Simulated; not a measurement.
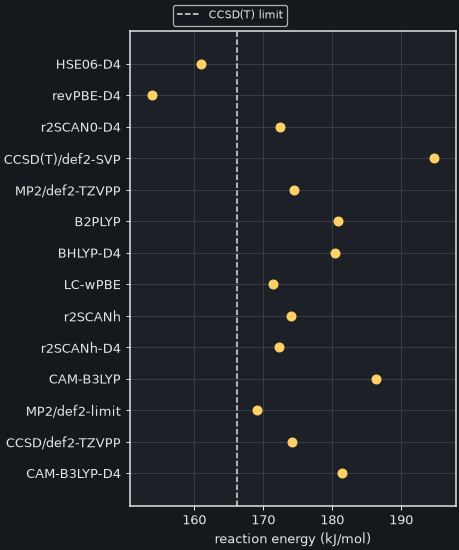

Electronic reaction energy of CH₅B₂F (BCBF) + SiH₃F (F[SiH3]) → CH₇B₂FSi (BCB[SiH2]F) + HF (F) (SMILES in brackets) at several levels (functionals in def2-TZVPP unless a basis is named), isolated molecules at PBE0-D4 triple-zeta geometries, minima by their frequencies, no zero-point or thermal terms. The line is frozen-core CCSD(T) at the basis limit (MP2 extrapolated from triple and quadruple zeta, plus CCSD(T) less MP2 in a smaller set). B2PLYP holds a correlation term that converges slowly with the basis, so part of the distance to the limit is basis error. No dispersion term is added to B2PLYP, LC-wPBE, r2SCANh and CAM-B3LYP. The distance of CCSD(T)/def2-SVP, MP2/def2-TZVPP and CCSD/def2-TZVPP to the limit includes basis error. The limit lies 5.3 kJ/mol from CCSD(T)/def2-TZVPP, so the line itself is uncertain by a part of that.

> What do zero-point energy and temperature add?

Zero-point change −3.3 kJ/mol; at 298.15 K and 1 bar the CCSD(T) limit plus thermal terms gives an enthalpy of reaction of 167.1 and a free energy of 168.0 kJ/mol (harmonic PBE0-D4 modes, ideal gas).

> What range do the values span, the line included?

From 153.9 kJ/mol (revPBE-D4) to 194.7 kJ/mol (CCSD(T)/def2-SVP).

Caveats: one conformer of each flexible molecule.
